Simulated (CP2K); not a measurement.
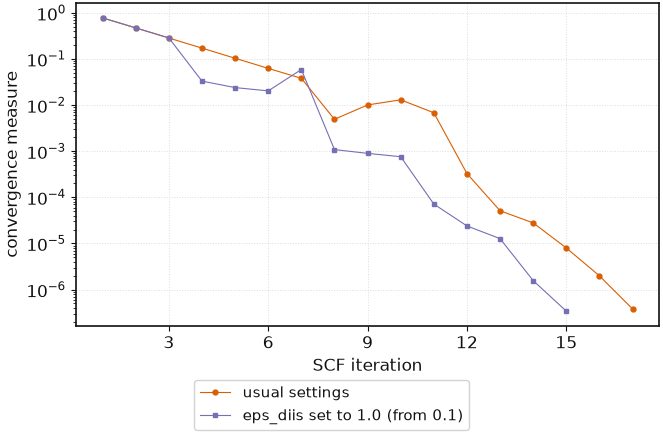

Two SCF runs that differ in one setting.
C3H5N (SMILES CN1C=C1); RHF RM1 in CP2K.

### Which runs converged, and in how many iterations?

“eps_diis set to 1.0 (from 0.1)” converged in 15 iterations. “usual settings” converged in 17 iterations. CP2K mixes the density linearly, with weight alpha, until the error falls below EPS_DIIS, and only then turns to DIIS. That happens at step 7 with the usual settings and at step 3 in the changed run. Both end at the same energy within 1 meV.

Timing: of two timed runs behind this (inputs of 9 atoms), the shorter needed 0.46 s of wall time and the longer 0.47 s, on one thread of Arm Neoverse N1. The hosts were shared, so the times are rough.
